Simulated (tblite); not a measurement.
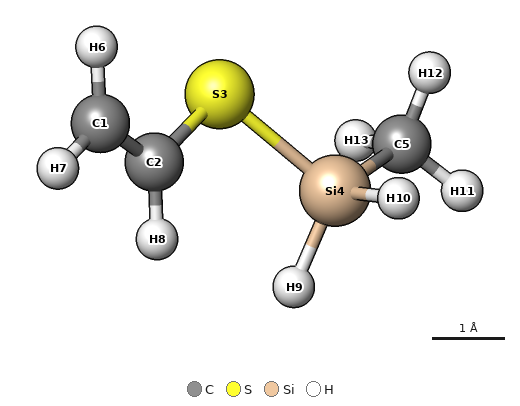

Fig. 1: The structure as given in the input (ball-and-stick view, seen at a tilt; atoms are numbered from 1 in the order of the input). Bond lengths as drawn: C–C 1.33 Å, C–H 1.08 to 1.09 Å, C–S 1.76 Å, C–Si 1.86 Å, H–Si 1.49 Å and S–Si 2.14 Å.

# Energy and gradient calculation, with input and output: C3H8SSi (charge +1)

C3H8SSi, charge +1, multiplicity 2, computed with GFN2-xTB, R-SCC (tblite 0.8.0).

The geometry is that of the parent species in another charge or spin state. The geometry comes from this level: PBE0-D4/def2-TZVP.

Input (job.py):
```python
import json
import numpy as np
from tblite.interface import Calculator

symbols = ["C", "C", "S", "Si", "C", "H", "H", "H", "H", "H", "H", "H", "H"]
numbers = np.array([6, 6, 16, 14, 6, 1, 1, 1, 1, 1, 1, 1, 1])
positions = np.array([
    [-0.845500, 2.500800, 1.690800],
    [-0.551300, 1.709600, 0.667600],
    [0.690700, 0.466200, 0.737800],
    [-0.113000, -0.930200, -0.672700],
    [1.213200, -2.190300, -1.025100],
    [-0.369900, 2.389600, 2.658400],
    [-1.573600, 3.294800, 1.575200],
    [-1.039900, 1.838900, -0.294100],
    [-0.503900, -0.173900, -1.894700],
    [-1.336300, -1.580800, -0.130700],
    [0.845700, -2.933800, -1.736700],
    [1.505300, -2.711700, -0.111100],
    [2.099000, -1.713900, -1.449500],
]) / 0.52917721

tb = Calculator("GFN2-xTB", numbers, positions, charge=1, uhf=1)
tb.set("accuracy", 0.1)
wfn = tb.singlepoint()

print(f"total energy: {wfn.get('energy') * 2625.4996:.8f} kJ/mol")
eps = np.atleast_2d(wfn.get("orbital-energies")) * 27.211386
occ = np.atleast_2d(wfn.get("orbital-occupations"))
filled = occ.sum(axis=0) if eps.shape[0] == 1 else occ[0]
homo = np.nonzero(filled > 0.5)[0].max()
print(f"HOMO {eps[0, homo]:.4f} eV")
if homo + 1 < eps.shape[1]:
    print(f"LUMO {eps[0, homo + 1]:.4f} eV, gap {eps[0, homo + 1] - eps[0, homo]:.4f} eV")
mu = wfn.get("dipole") * 2.541746
print(f"|mu|: {np.linalg.norm(mu):.4f} D, components " + " ".join(f"{c:.4f}" for c in mu))
q = wfn.get("charges")
g = wfn.get("gradient")
print("atom     charge      dE/dx        dE/dy        dE/dz   (Eh/bohr)")
for i, s in enumerate(symbols):
    print(f"{s:<2}{i + 1:<3} {q[i]:9.4f} {g[i, 0]:12.7f} {g[i, 1]:12.7f} {g[i, 2]:12.7f}")
print(f"gradient norm {np.linalg.norm(g):.6f} Eh/bohr")
out = {k: np.asarray(wfn.get(k)).tolist() for k in ("energy", "gradient", "charges", "dipole", "orbital-energies", "orbital-occupations")}
out.update(symbols=symbols, positions=(positions * 0.529177210903).tolist())
json.dump(out, open("results.json", "w"))
```

Run on 1 thread of Intel Xeon @ 2.50GHz (Skylake/Cascade Lake), 189 GiB of memory available, shared host.

Run as:
```bash
python job.py
```

Output:
```
------------------------------------------------------------
  cycle        total energy    energy error   density error
------------------------------------------------------------
      1     -14.77433560759  -1.4977038E+01   2.7295351E-01
      2     -14.91038869424  -1.3605309E-01   1.7032548E-01
      3     -14.94394959528  -3.3560901E-02   1.1536377E-01
      4     -14.94439696725  -4.4737196E-04   6.9995482E-02
      5     -14.97664736418  -3.2250397E-02   4.6656430E-02
      6     -14.97836483458  -1.7174704E-03   3.8745149E-02
      7     -14.97940581096  -1.0409764E-03   2.9205951E-02
      8     -14.98023783229  -8.3202133E-04   1.5220357E-02
      9     -14.98034672171  -1.0888942E-04   1.0581206E-02
     10     -14.98041891167  -7.2189957E-05   6.5472863E-03
     11     -14.98054762298  -1.2871131E-04   1.6931465E-03
     12     -14.98055092578  -3.3027975E-06   1.3117951E-03
     13     -14.98055442851  -3.5027262E-06   3.5809918E-04
     14     -14.98055467511  -2.4659971E-07   1.5975284E-04
     15     -14.98055468436  -9.2593773E-09   1.3077658E-04
     16     -14.98055473485  -5.0482651E-08   2.6721412E-05
     17     -14.98055473656  -1.7159909E-09   1.1316656E-05
     18     -14.98055473680  -2.3956126E-10   3.1514734E-06
     19     -14.98055473682  -1.6269652E-11   8.7886536E-07
------------------------------------------------------------

 total:                                   0.027 sec
total energy: -39331.44046930 kJ/mol
HOMO -15.8348 eV
LUMO -11.5576 eV, gap 4.2772 eV
|mu|: 1.5473 D, components -0.6786 1.1280 0.8131
atom     charge      dE/dx        dE/dy        dE/dz   (Eh/bohr)
C 1     -0.0360   -0.0014295   -0.0087413   -0.0112184
C 2     -0.0061   -0.0082180    0.0082583    0.0137308
S 3      0.0985    0.0047606   -0.0215960   -0.0182064
Si4      0.5012    0.0233958    0.0209095    0.0339049
C 5     -0.2223   -0.0048646    0.0034128   -0.0011137
H 6      0.1223    0.0020937   -0.0010843    0.0023119
H 7      0.1316   -0.0008775    0.0029778   -0.0022596
H 8      0.1037   -0.0006542    0.0034238   -0.0025482
H 9     -0.0100   -0.0023659   -0.0011723   -0.0103409
H 10     0.0189   -0.0063226   -0.0082753   -0.0037447
H 11     0.0913   -0.0031097   -0.0025985   -0.0028426
H 12     0.1031   -0.0020042    0.0011251    0.0024450
H 13     0.1039   -0.0004040    0.0033605   -0.0001183
gradient norm 0.062030 Eh/bohr
```

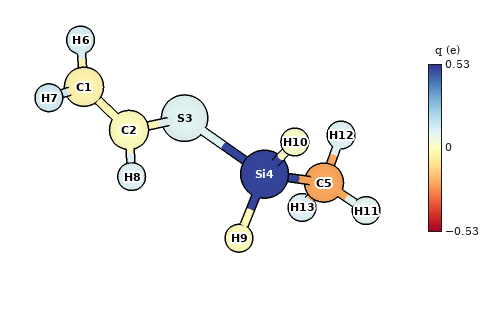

Fig. 2: Mulliken charges, as the colour of each atom (ball-and-stick view, seen at a tilt; atoms are numbered from 1 in the order of the input). By element: C −0.22 to −0.01, S +0.10, Si +0.50 and H −0.01 to +0.13 e.

Summary:

| quantity | value |
| --- | --- |
| outcome | converged |
| total energy | −14.980555 hartree |
| basis functions | 38 |
| largest force | 2.376 eV/Å |
| peak memory | 0.067 GiB |

Remarks:

Also noted for this run: no spin polarisation.

Time and hardware: the tblite run behind this (13 atoms in its input) needed 0.39 s (wall time) on one thread of Intel Xeon at 2.5 GHz (Skylake/Cascade Lake). The machine was shared with other jobs.
